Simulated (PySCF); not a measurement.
**C4H5F: one change and its effect**

System: C4H5F.
Method of run A: GIAO PBE0/STO-3G NMR shielding, non-relativistic, gas phase (PySCF 2.14.0).

The geometry comes from this level: PBE0-D3(BJ)/def2-SVP. Text and figures count atoms from 1; the logs count them from 0 in places.

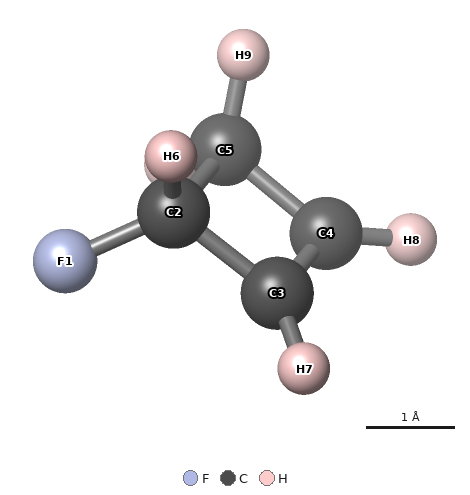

**Figure 1.** The structure as given in the input (ball-and-stick view, seen at a tilt; atoms are numbered from 1 in the order of the input). Bond lengths as drawn: C–C 1.34 to 1.55 Å, C–F 1.37 Å and C–H 1.09 to 1.10 Å.

Input file, run A:
```
{"job": {"kind": "nmr", "xc": "PBE0", "basis": "STO-3G", "pop": true}, "charge": 0, "multiplicity": 1}
F     -1.847066     0.800956     0.504010
C     -0.851421     0.366062    -0.328489
C      0.519754     0.949725    -0.119533
C      1.076443    -0.254480     0.081457
C     -0.229466    -1.012044     0.025224
H     -1.224869     0.432004    -1.365977
H      0.905129     1.969949    -0.181668
H      2.110193    -0.591198     0.199143
H     -0.326318    -1.812430    -0.727223
H     -0.593006    -1.380711     0.996659
```

The first line tells a small driver script what to run in PySCF; the rest is the geometry in Å.

Hardware: 1 CPU thread, shared host.

Output (run A):
```
coarse grid: 8536 points
cycle   1  E = -251.5957933118  dE =  7.571e-01  |g| = 3.601e-01  |ddm| = 4.129e+00
cycle   2  E = -251.6052020046  dE = -9.409e-03  |g| = 3.690e-01  |ddm| = 1.048e+00
cycle   3  E = -251.6464680886  dE = -4.127e-02  |g| = 3.415e-02  |ddm| = 4.989e-01
cycle   4  E = -251.6466496007  dE = -1.815e-04  |g| = 2.612e-02  |ddm| = 7.213e-02
cycle   5  E = -251.6468442104  dE = -1.946e-04  |g| = 6.212e-03  |ddm| = 3.669e-02
cycle   6  E = -251.6468566898  dE = -1.248e-05  |g| = 4.859e-04  |ddm| = 8.457e-03
cycle   7  E = -251.6468567617  dE = -7.193e-08  |g| = 1.174e-04  |ddm| = 8.045e-04
final grid: 83296 points
cycle   8  E = -251.6227421206  dE = -6.362e-06  |g| = 3.447e-03  |ddm| = 1.175e-02
cycle   9  E = -251.6227429421  dE = -8.216e-07  |g| = 3.104e-03  |ddm| = 9.021e-03
cycle  10  E = -251.6227460067  dE = -3.065e-06  |g| = 2.306e-04  |ddm| = 4.272e-03
cycle  11  E = -251.6227460208  dE = -1.412e-08  |g| = 1.011e-04  |ddm| = 3.869e-04
cycle  12  E = -251.6227460238  dE = -2.999e-09  |g| = 1.892e-05  |ddm| = 1.394e-04
cycle  13  E = -251.6227460239  dE = -1.116e-10  |g| = 3.995e-06  |ddm| = 2.892e-05
converged SCF energy = -251.6227460239

GIAO shielding tensors (ppm)
atom      isotropic    diamagn.    paramagn.     s11        s22        s33       span
  0 F      424.390     453.218     -28.828    390.545    427.667    454.958     64.413
  1 C      166.160     251.039     -84.879    137.954    159.099    201.426     63.472
  2 C      114.861     258.147    -143.285     31.972    117.975    194.638    162.665
  3 C      113.831     257.183    -143.352     25.860    118.729    196.904    171.044
  4 C      196.560     249.284     -52.723    187.721    189.657    212.303     24.582
  5 H       29.647      30.384      -0.737     25.934     28.168     34.840      8.906
  6 H       26.824      30.657      -3.833     25.053     26.192     29.226      4.173
  7 H       26.924      30.456      -3.533     24.789     26.433     29.550      4.761
  8 H       30.548      30.499       0.049     26.518     27.883     37.244     10.726
  9 H       30.481      30.780      -0.299     26.386     28.580     36.476     10.090
```

For run B the input was changed thus:
```diff
-"basis": "STO-3G"
+"basis": "def2-SVP"
```

How does run B compare with run A?

The total energy of run B is 1955.7 kcal/mol lower, which measures the change of settings and not a stability. The HOMO goes from −5.19 to −7.69 eV. The LUMO goes from 3.18 to −0.01 eV. The dipole moment goes from 0.94 to 1.78 D. Of all shieldings, the largest change is that of C3, by −59.9 ppm. The number of SCF iterations is the same. The basis functions go from 30 to 95.

Output (run B):
```
coarse grid: 8536 points
cycle   1  E = -254.6559958036  dE =  6.295e-01  |g| = 4.875e-01  |ddm| = 3.337e+00
cycle   2  E = -254.6357937281  dE =  2.020e-02  |g| = 6.221e-01  |ddm| = 1.101e+00
cycle   3  E = -254.7007921443  dE = -6.500e-02  |g| = 5.519e-02  |ddm| = 6.187e-01
cycle   4  E = -254.7013204096  dE = -5.283e-04  |g| = 2.440e-02  |ddm| = 7.067e-02
cycle   5  E = -254.7014643795  dE = -1.440e-04  |g| = 2.781e-03  |ddm| = 2.672e-02
cycle   6  E = -254.7014659046  dE = -1.525e-06  |g| = 9.713e-04  |ddm| = 3.353e-03
final grid: 83296 points
cycle   7  E = -254.7393586859  dE = -1.677e-05  |g| = 6.795e-03  |ddm| = 2.480e-02
cycle   8  E = -254.7393513625  dE =  7.323e-06  |g| = 9.273e-03  |ddm| = 1.470e-02
cycle   9  E = -254.7393696220  dE = -1.826e-05  |g| = 7.297e-04  |ddm| = 8.338e-03
cycle  10  E = -254.7393697282  dE = -1.062e-07  |g| = 1.679e-04  |ddm| = 9.090e-04
cycle  11  E = -254.7393697329  dE = -4.755e-09  |g| = 7.328e-05  |ddm| = 2.025e-04
cycle  12  E = -254.7393697342  dE = -1.274e-09  |g| = 2.053e-05  |ddm| = 8.133e-05
cycle  13  E = -254.7393697343  dE = -1.054e-10  |g| = 3.126e-06  |ddm| = 2.249e-05
converged SCF energy = -254.7393697343

GIAO shielding tensors (ppm)
atom      isotropic    diamagn.    paramagn.     s11        s22        s33       span
  0 F      385.873     466.531     -80.658    364.963    388.777    403.878     38.914
  1 C      111.085     247.578    -136.494     79.638     97.172    156.444     76.806
  2 C       54.939     250.805    -195.866    -44.686     54.620    154.884    199.570
  3 C       55.009     250.617    -195.609    -58.860     54.636    169.250    228.111
  4 C      156.071     253.346     -97.275    144.143    153.808    170.262     26.119
  5 H       26.461      29.079      -2.618     23.060     26.320     30.002      6.941
  6 H       25.131      31.236      -6.105     23.828     25.033     26.531      2.703
  7 H       25.082      30.863      -5.780     23.345     25.107     26.795      3.450
  8 H       28.816      29.461      -0.645     26.022     27.085     33.341      7.319
  9 H       28.871      29.765      -0.895     26.333     27.625     32.654      6.322
```

The two runs side by side:

```csv
quantity,run A,run B
outcome,converged,converged
total energy (hartree),−251.622746,−254.739370
HOMO (eV),−5.19,−7.69
LUMO (eV),3.18,−0.01
dipole moment (D),0.94,1.78
shielding of F1 (ppm),424.4,385.9
shielding of C2 (ppm),166.2,111.1
shielding of C3 (ppm),114.9,54.9
shielding of C4 (ppm),113.8,55.0
shielding of C5 (ppm),196.6,156.1
shielding of H6 (ppm),29.6,26.5
shielding of H8 (ppm),26.9,25.1
SCF iterations,13,13
basis functions,30,95
wall time (shared host),1.8 s,5 s
```
